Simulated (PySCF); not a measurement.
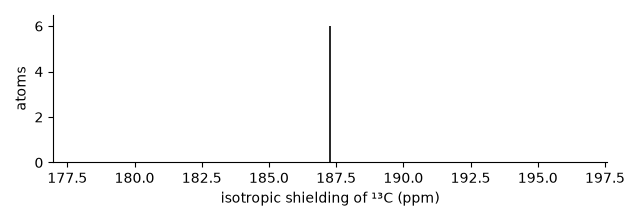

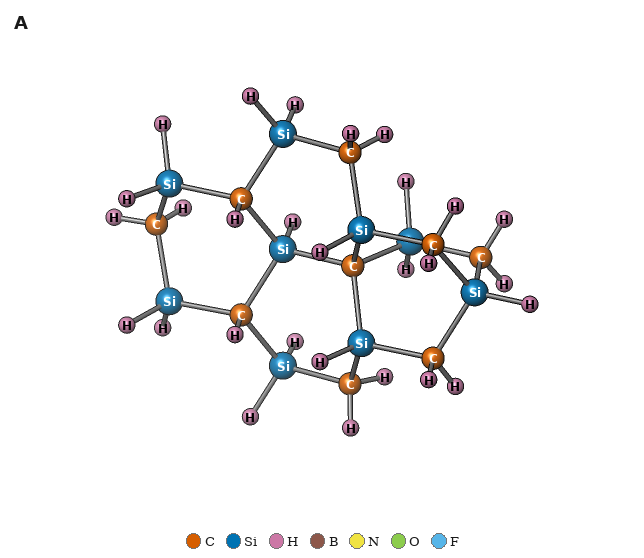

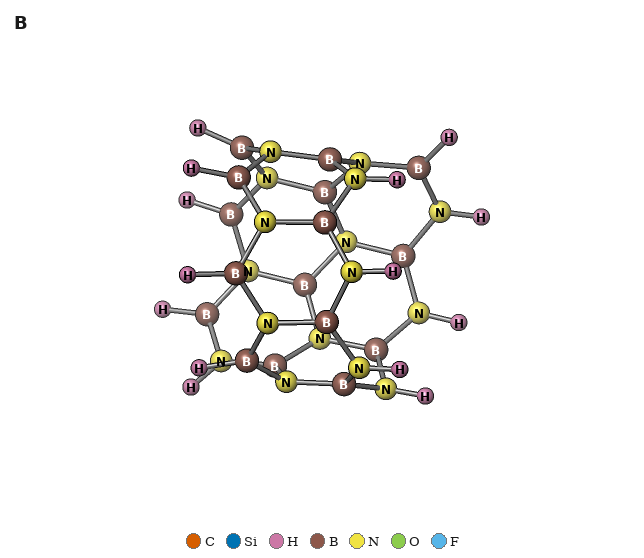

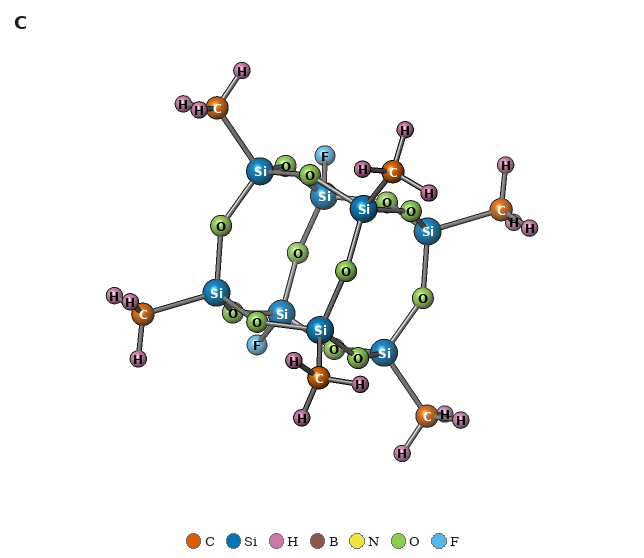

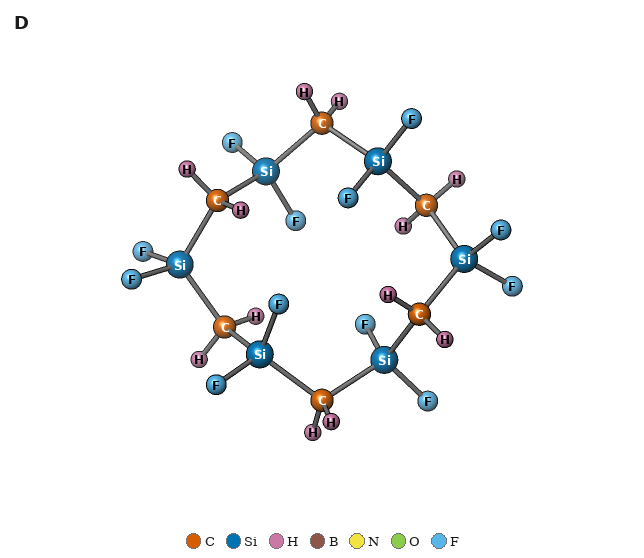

The sticks are computed shieldings of one of the molecules, for one fixed geometry (GFN2-xTB) without averaging over rotations. Low shielding means a high chemical shift. Method: GIAO KT3/pcSseg-1 NMR shielding, non-relativistic, gas phase (PySCF 2.14.0).

> Match the spectrum to a structure.

C, `C[Si@@]12O[Si@@]3(C)O[Si@@]4(C)O[Si@@](C)(O1)O[Si@@]1(F)O[Si@@](C)(O2)O[Si@@](C)(O3)O[Si@@](F)(O4)O1`. Its 6 C atoms give lines at 187.3 (6 atoms) ppm.

The geometry is semi-empirical. Around B, Si such bond lengths and angles can be off by a tenth of an ångström or more and by several degrees, and values that hang on the shape move with them.

Cost: 4 timed runs behind this (KT3/pcSseg-1 NMR shielding; inputs of 36 to 46 atoms) needed 22 to 91 s of wall time each, on 2 threads of various AMD EPYC, Arm Neoverse and Intel Xeon processors. The hosts were shared, so the times are rough.
